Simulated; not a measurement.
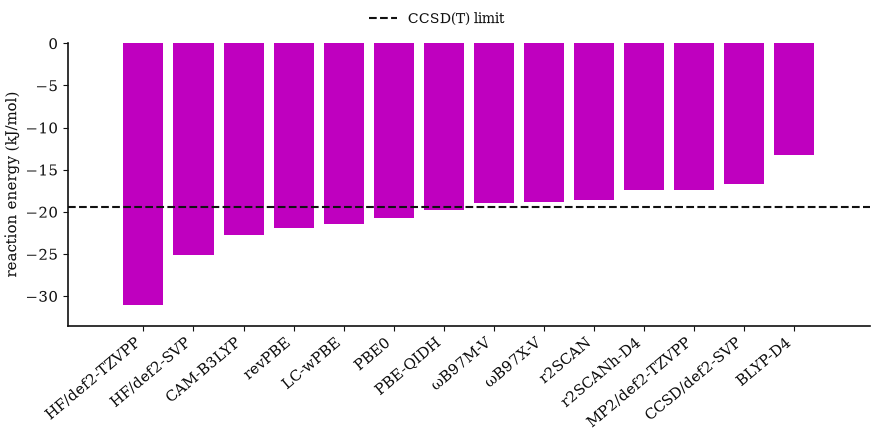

Electronic reaction energy of CH₃Cl₃SSi (CS[Si](Cl)(Cl)Cl) + HBr (Br) → SiBrCl₃ (Cl[Si](Cl)(Cl)Br) + CH₄S (CS) (SMILES in brackets) at several levels (functionals in def2-TZVPP unless a basis is named), isolated molecules at PBE0-D4 triple-zeta geometries, minima by their frequencies, no zero-point or thermal terms. The line is frozen-core CCSD(T) at the basis limit (MP2 extrapolated from triple and quadruple zeta, plus CCSD(T) less MP2 in a smaller set). PBE-QIDH holds a correlation term that converges slowly with the basis, so part of the distance to the limit is basis error. No dispersion term is added to CAM-B3LYP, revPBE, LC-wPBE, PBE0, PBE-QIDH and r2SCAN. The distance of HF/def2-SVP, MP2/def2-TZVPP and CCSD/def2-SVP to the limit includes basis error.

Q: Which level comes closest to the line (CCSD(T) limit), and which misses most?

A: Closest PBE-QIDH (−19.7 kJ/mol), against −19.4 kJ/mol; farthest HF/def2-TZVPP (−31.0 kJ/mol).

Q: What range do the values span, the line included?

A: From −31.0 kJ/mol (HF/def2-TZVPP) to −13.3 kJ/mol (BLYP-D4).

Known limits of this run: no scalar relativity up to krypton; outer-core shells are correlated without core-valence functions, which makes the correlated values less sure.
